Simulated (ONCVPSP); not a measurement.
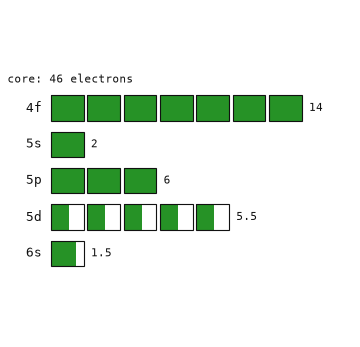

**Figure 1.** The valence shells of the reference configuration: a box for each of the 2l + 1 orbitals, shaded by the share of the shell that is filled, with the electron count at the right.

# Re: pseudopotential generation (part 1 of 2)

Rhenium (Re, Z = 75), core [Kr] 4d10, reference valence 4f14 5s2 5p6 5d5.5 6s1.5, valence charge 29. Computed at this level: ONCV potential, PBEsol, scalar-relativistic, made with ONCVPSP 4.0.1.

**Input file**
```
# ATOM AND REFERENCE CONFIGURATION
# atsym  z   nc   nv     iexc    psfile
  Re 75.00    9    5  -116133      upf
#
#   n    l    f
    1    0    2.00
    2    0    2.00
    2    1    6.00
    3    0    2.00
    3    1    6.00
    3    2   10.00
    4    0    2.00
    4    1    6.00
    4    2   10.00
    4    3   14.00
    5    0    2.00
    5    1    6.00
    5    2    5.50
    6    0    1.50
#
# PSEUDOPOTENTIAL AND OPTIMIZATION
# lmax
    3
#
#   l,   rc,      ep,       ncon, nbas, qcut
    0    1.55    0.00    3    6    9.90
    1    1.95    0.00    4    7    5.70
    2    2.65    0.00    4    8    6.00
    3    0.80    0.00    4    9   23.90
#
# LOCAL POTENTIAL
# lloc, lpopt,  rc(5),   dvloc0
    4    4    0.65   -1.00
#
# VANDERBILT-KLEINMAN-BYLANDER PROJECTORs
# l, nproj, debl
    0    2    1.60
    1    2    3.60
    2    3    3.60
    3    2    2.90
#
# MODEL CORE CHARGE
# icmod, fcfact, rcfact
    3    1.50    1.45
#
# LOG DERIVATIVE ANALYSIS
# epsh1, epsh2, depsh
   -5.00    5.00    0.04
#
# OUTPUT GRID
# rlmax, drl
    6.00    0.01
#
# TEST CONFIGURATIONS
# ncnf
    4
# nvcnf
#   n    l    f
    5
    4    3   14.00
    5    0    2.00
    5    1    6.00
    5    2    5.00
    6    0    2.00
#
    5
    4    3   14.00
    5    0    2.00
    5    1    6.00
    5    2    5.00
    6    0    1.00
#
    5
    4    3   14.00
    5    0    2.00
    5    1    6.00
    5    2    5.00
    6    0    0.00
#
    5
    4    3   13.00
    5    0    2.00
    5    1    6.00
    5    2    5.00
    6    0    2.00
#
```

Hardware: 1 CPU thread, shared host.

Launched with:
```bash
oncvpsp.x < Re.dat > Re.out
```

**The program's output (extracts)**
```
ONCVPSP  (Optimized Norm-Conservinng Vanderbilt PSeudopotential)
scalar-relativistic version 4.0.1

#   n    l    f        energy (Ha)
    1    0    2.00    -2.6327322E+03
    2    0    2.00    -4.5643837E+02
    2    1    6.00    -3.9833230E+02
    3    0    2.00    -1.0563326E+02
    3    1    6.00    -8.8503466E+01
    3    2   10.00    -6.9086822E+01
    4    0    2.00    -2.1998559E+01
    4    1    6.00    -1.6380070E+01
    4    2   10.00    -9.3347368E+00
    4    3   14.00    -1.5137096E+00
    5    0    2.00    -3.0931394E+00
    5    1    6.00    -1.6898873E+00
    5    2    5.50    -1.7212732E-01
    6    0    1.50    -2.0743585E-01

Reference configufation results
  iterations    28
  all-electron total energy (Ha)   -1.66873683D+04

Begin loop to  construct optimized pseudo wave functions
and semi-local pseudopoentials for all angular momenta

Calculating optimized projector #   1

 for l=   0

    Fraction of norm inside rc  0.923041
    Optimizing pswf for qcut=   9.90 a_B^-1,  ecut=  48.96 Ha
    Residual kinetic energy error=  2.36D-07 Ha

    Energy error per electron        Cutoff
         Ha          eV             Ha
         0.01000     0.27211       22.38
         0.00100     0.02721       28.29
         0.00010     0.00272       32.69
         0.00001     0.00027       36.65

Calculating optimized projector #   2

 for l=   0

    Fraction of norm inside rc  0.048868
    Optimizing pswf for qcut=   9.90 a_B^-1,  ecut=  48.96 Ha
    Residual kinetic energy error=  1.27D-08 Ha

    Energy error per electron        Cutoff
         Ha          eV             Ha
         0.01000     0.27211       18.15
         0.00100     0.02721       25.64
         0.00010     0.00272       31.92
         0.00001     0.00027       37.05

   Wellstate for l =  1  n =  7
     eigenvalue =   1.9101
     asymptotic potential =   2.4101
     half-point radius =  3.4283

Calculating optimized projector #   1

 for l=   1

    Fraction of norm inside rc  0.943128
    Optimizing pswf for qcut=   5.69 a_B^-1,  ecut=  16.20 Ha
    Residual kinetic energy error=  8.65D-06 Ha

    Energy error per electron        Cutoff
         Ha          eV             Ha
         0.01000     0.27211        9.67
         0.00100     0.02721       12.27
         0.00010     0.00272       14.24
         0.00001     0.00027       16.74

Calculating optimized projector #   2

 for l=   1

    Fraction of norm inside rc  0.169629
    Optimizing pswf for qcut=   5.69 a_B^-1,  ecut=  16.20 Ha
    Residual kinetic energy error=  1.17D-04 Ha

    Energy error per electron        Cutoff
         Ha          eV             Ha
         0.01000     0.27211        9.14
         0.00100     0.02721       11.85
         0.00010     0.00272       19.08
         0.00001     0.00027       50.40

   Wellstate for l =  2  n =  8
     eigenvalue =   3.4279
     asymptotic potential =   3.9279
     half-point radius =  4.2457

   Wellstate for l =  2  n = 10
     eigenvalue =   7.0279
     asymptotic potential =   7.5279
     half-point radius =  4.3914

Calculating optimized projector #   1

 for l=   2

    Fraction of norm inside rc  0.811341
    Optimizing pswf for qcut=   6.00 a_B^-1,  ecut=  17.98 Ha
    Residual kinetic energy error=  3.03D-07 Ha

    Energy error per electron        Cutoff
         Ha          eV             Ha
         0.01000     0.27211        9.56
         0.00100     0.02721       12.18
         0.00010     0.00272       14.15
         0.00001     0.00027       15.84

Calculating optimized projector #   2

 for l=   2

    Fraction of norm inside rc  0.200865
    Optimizing pswf for qcut=   6.00 a_B^-1,  ecut=  17.98 Ha
    Residual kinetic energy error=  1.33D-05 Ha

    Energy error per electron        Cutoff
         Ha          eV             Ha
         0.01000     0.27211       12.60
         0.00100     0.02721       15.17
         0.00010     0.00272       16.64
         0.00001     0.00027       18.77

Calculating optimized projector #   3

 for l=   2

    Fraction of norm inside rc  0.144648
    Optimizing pswf for qcut=   6.00 a_B^-1,  ecut=  17.98 Ha
    Residual kinetic energy error=  1.60D-03 Ha

    Energy error per electron        Cutoff
         Ha          eV             Ha
         0.01000     0.27211       14.75
         0.00100     0.02721       19.64
         0.00010     0.00272       37.85
         0.00001     0.00027       53.61

   Wellstate for l =  3  n =  5
     eigenvalue =   1.3863
     asymptotic potential =   1.8863
     half-point radius =  2.7976

Calculating optimized projector #   1

 for l=   3

    Fraction of norm inside rc  0.819494
    Optimizing pswf for qcut=  23.90 a_B^-1,  ecut= 285.53 Ha
    Residual kinetic energy error=  5.44D-07 Ha

    Energy error per electron        Cutoff
         Ha          eV             Ha
         0.01000     0.27211      200.56
         0.00100     0.02721      227.28
         0.00010     0.00272      248.31
         0.00001     0.00027      264.81

Calculating optimized projector #   2

 for l=   3

    Fraction of norm inside rc  0.030364
    Optimizing pswf for qcut=  23.90 a_B^-1,  ecut= 285.53 Ha
    Residual kinetic energy error=  1.15D-07 Ha

    Energy error per electron        Cutoff
         Ha          eV             Ha
         0.01000     0.27211      165.20
         0.00100     0.02721      202.35
         0.00010     0.00272      230.96
         0.00001     0.00027      253.93

Construct Vanderbilt / Kleinmman-Bylander projectors

B matrix Hermiticity error, ll=   0
   1   2    4.1059E-04

  Orthonormal projector coefficients  2.4995E+01  2.1705E+00

B matrix Hermiticity error, ll=   1
   1   2   -5.4391E-04

  Orthonormal projector coefficients  1.9151E+01  1.3449E+00

B matrix Hermiticity error, ll=   2
   1   2    2.4925E-04
   1   3    5.0590E-04
   2   3   -2.4867E-04

  Orthonormal projector coefficients -1.0608E+01  7.9181E+00 -2.2311E-01

B matrix Hermiticity error, ll=   3
   1   2    7.8817E-04

  Orthonormal projector coefficients -4.4364E+01 -1.1149E+01

Model core correction analysis
  based on d2Exc/dn_idn_j

d2excae - all-electron derivatives

   -2.609821D-02   -1.140515D-02   -7.989196D-03   -2.750540D-03
   -8.375149D-04
   -1.140501D-02   -2.798674D-02   -2.436529D-02   -1.075571D-02
   -1.614076D-03
   -7.989118D-03   -2.436532D-02   -2.423277D-02   -1.408291D-02
   -2.573497D-03
   -2.750527D-03   -1.075578D-02   -1.408294D-02   -1.717486D-02
   -1.245995D-02
   -8.375125D-04   -1.614061D-03   -2.573352D-03   -1.245750D-02
   -2.456656D-02

d2excps - pseudofunction derivatives with no core correction

   -5.019882D-02   -1.591551D-02   -1.217603D-02   -2.627979D-03
   -1.240461D-03
   -1.591540D-02   -3.022099D-02   -2.548274D-02   -1.103243D-02
   -1.768983D-03
   -1.217603D-02   -2.548291D-02   -2.376516D-02   -1.385624D-02
   -2.725926D-03
   -2.627974D-03   -1.103253D-02   -1.385621D-02   -1.788535D-02
   -1.255156D-02
   -1.240469D-03   -1.768975D-03   -2.725780D-03   -1.254913D-02
   -2.457915D-02

rms 2nd derivative error    5.159540E-03

rmatch, rhocmatch    0.6410   53.7625

Teter function model core charge with specified parameters

d2excps - pseudofunction derivatives with core correction

   -4.290656D-02   -1.404363D-02   -1.080326D-02   -2.462330D-03
   -1.073917D-03
   -1.404352D-02   -2.828954D-02   -2.418737D-02   -1.081783D-02
   -1.617554D-03
   -1.080323D-02   -2.418748D-02   -2.290910D-02   -1.373204D-02
   -2.622047D-03
   -2.462318D-03   -1.081791D-02   -1.373201D-02   -1.788385D-02
   -1.253290D-02
   -1.073919D-03   -1.617538D-03   -2.621899D-03   -1.253047D-02
   -2.456711D-02

rms 2nd derivative error    3.550994E-03

Pseudoatom total energy -405.011966

Diagnostic tests using Vanderbilt-Kleinman-Bylander pseudopotentials
  1 or more projectors used as specified by nproj input data

   l    rcore       rmatch      e in        delta e   norm test  slope test

   0   1.5535918   1.6007622  -3.0931394   0.0000034   1.0002298   1.0002257
   0   1.5535918   1.6007622  -0.2074358   0.0000070   1.0000624   1.0000471

   1   1.9501148   2.0093245  -1.6898873  -0.0000013   1.0001008   1.0000992
   1   1.9501148   2.0093245   1.9101127   0.0000439   0.9999774   0.9999774

   2   2.6616759   2.7424902  -0.1721273   0.0000010   1.0001618   1.0001705
   2   2.6616759   2.7424902   3.4278727   0.0000076   1.0000618   1.0000618
   2   2.6616759   2.7424902   7.0278727   0.0000702   1.0003603   1.0003603

   3   0.8045611   0.8289893  -1.5137096  -0.0000186   1.0005881   1.0005734
   3   0.8045611   0.8289893   1.3862904  -0.0000644   1.0010230   1.0010230

 Testing for bound ghosts
   n   l    E NL Schr. Eq   E Basis Diag.   E Cutoff

       0                      -15.957711     53.21  WARNING - GHOST(-)
   1   0       -3.093136       -3.092625     53.21
   2   0       -0.207429       -0.129906     53.21

   2   1       -1.689889       -1.689742     59.02

       2                       -6.144590     62.64  WARNING - GHOST(-)
   3   2       -0.172126       -0.171878     62.64

   4   3       -1.513728       -1.511234    763.03

 Testing for highly-localized positive-energy ghosts
       l    <radius>/rc     E Basis Diag.   E Cutoff

       1        0.199489        1.231440     59.02  WARNING - GHOST(+)

Test configuration 0

   n   l     f        eae           eps        diff
   1   0  2.0000-2632.73218656
   2   0  2.0000 -456.43837413
   2   1  6.0000 -398.33230190
   3   0  2.0000 -105.63325666
   3   1  6.0000  -88.50346571
   3   2 10.0000  -69.08682151
   4   0  2.0000  -21.99855886
   4   1  6.0000  -16.38007031
   4   2 10.0000   -9.33473677
   4   3 14.0000   -1.51370964   -1.51372826   -1.86D-05
   5   0  2.0000   -3.09313939   -3.09313595    3.44D-06
   5   1  6.0000   -1.68988727   -1.68988857   -1.30D-06
   5   2  5.5000   -0.17212732   -0.17212634    9.76D-07
   6   0  1.5000   -0.20743585   -0.20742884    7.00D-06

    Total energies and differences
      AE_ref= -1.66873683D+04  AE_tst= -1.66873683D+04  dif=  0.00D+00
      PS_ref= -4.05011966D+02  PS_tst= -4.05011966D+02  dif= -1.85D-11
      PSP excitation error=  1.85D-11

Test configuration 1

   n   l     f        eae           eps        diff
   1   0  2.0000-2632.77327382
   2   0  2.0000 -456.48140006
   2   1  6.0000 -398.37526985
   3   0  2.0000 -105.67574444
   3   1  6.0000  -88.54595182
   3   2 10.0000  -69.12949373
   4   0  2.0000  -22.04094330
   4   1  6.0000  -16.42250364
   4   2 10.0000   -9.37728986
   4   3 14.0000   -1.55616369   -1.55360207    2.56D-03
   5   0  2.0000   -3.13443680   -3.13355120    8.86D-04
   5   1  6.0000   -1.72838830   -1.72784702    5.41D-04
   5   2  5.0000   -0.19840145   -0.19815371    2.48D-04
   6   0  2.0000   -0.21979029   -0.21989855   -1.08D-04

    Total energies and differences
      AE_ref= -1.66873683D+04  AE_tst= -1.66873825D+04  dif= -1.42D-02
      PS_ref= -4.05011966D+02  PS_tst= -4.05026281D+02  dif= -1.43D-02
      PSP excitation error=  1.56D-04

Test configuration 2

   n   l     f        eae           eps        diff
   1   0  2.0000-2633.06096164
   2   0  2.0000 -456.76697682
   2   1  6.0000 -398.66090924
   3   0  2.0000 -105.96163718
   3   1  6.0000  -88.83184712
   3   2 10.0000  -69.41522810
   4   0  2.0000  -22.32698206
   4   1  6.0000  -16.70850695
   4   2 10.0000   -9.66318021
   4   3 14.0000   -1.84202945   -1.84195003    7.94D-05
   5   0  2.0000   -3.42070471   -3.42068925    1.55D-05
   5   1  6.0000   -2.01558219   -2.01561845   -3.63D-05
   5   2  5.0000   -0.47732591   -0.47726306    6.29D-05
   6   0  1.0000   -0.46779349   -0.46787561   -8.21D-05

    Total energies and differences
      AE_ref= -1.66873683D+04  AE_tst= -1.66870410D+04  dif=  3.27D-01
      PS_ref= -4.05011966D+02  PS_tst= -4.04684556D+02  dif=  3.27D-01
      PSP excitation error= -5.60D-05

Test configuration 3

   n   l     f        eae           eps        diff
   1   0  2.0000-2633.38886890
   2   0  2.0000 -457.09201670
   2   1  6.0000 -398.98604385
   3   0  2.0000 -106.28677666
   3   1  6.0000  -89.15699144
   3   2 10.0000  -69.74020279
   4   0  2.0000  -22.65221654
   4   1  6.0000  -17.03369353
   4   2 10.0000   -9.98821076
   4   3 14.0000   -2.16689265   -2.16994004   -3.05D-03
   5   0  2.0000   -3.74530293   -3.74651386   -1.21D-03
   5   1  6.0000   -2.34027928   -2.34121106   -9.32D-04
   5   2  5.0000   -0.78814568   -0.78839997   -2.54D-04

    Total energies and differences
      AE_ref= -1.66873683D+04  AE_tst= -1.66864403D+04  dif=  9.28D-01
      PS_ref= -4.05011966D+02  PS_tst= -4.04083590D+02  dif=  9.28D-01
      PSP excitation error= -3.75D-04

Test configuration 4

   n   l     f        eae           eps        diff
   1   0  2.0000-2633.55368037
   2   0  2.0000 -457.29780338
   2   1  6.0000 -399.18669243
   3   0  2.0000 -106.54715543
   3   1  6.0000  -89.41633752
   3   2 10.0000  -69.99512365
   4   0  2.0000  -22.86132595
   4   1  6.0000  -17.22865299
   4   2 10.0000  -10.16692957
   4   3 13.0000   -2.31535008   -2.33185184   -1.65D-02
   5   0  2.0000   -3.68552140   -3.69466637   -9.14D-03
   5   1  6.0000   -2.23317681   -2.25048181   -1.73D-02
   5   2  5.0000   -0.60015808   -0.59368139    6.48D-03
   6   0  2.0000   -0.51603949   -0.51841908   -2.38D-03

    Total energies and differences
      AE_ref= -1.66873683D+04  AE_tst= -1.66854549D+04  dif=  1.91D+00
      PS_ref= -4.05011966D+02  PS_tst= -4.03093492D+02  dif=  1.92D+00
      PSP excitation error= -5.07D-03
```

(Continued in part 2.) Outcome of the run: generated, with a ghost state.

The ONCVPSP run behind this took 5.2 s of wall time on one thread (processor not recorded).
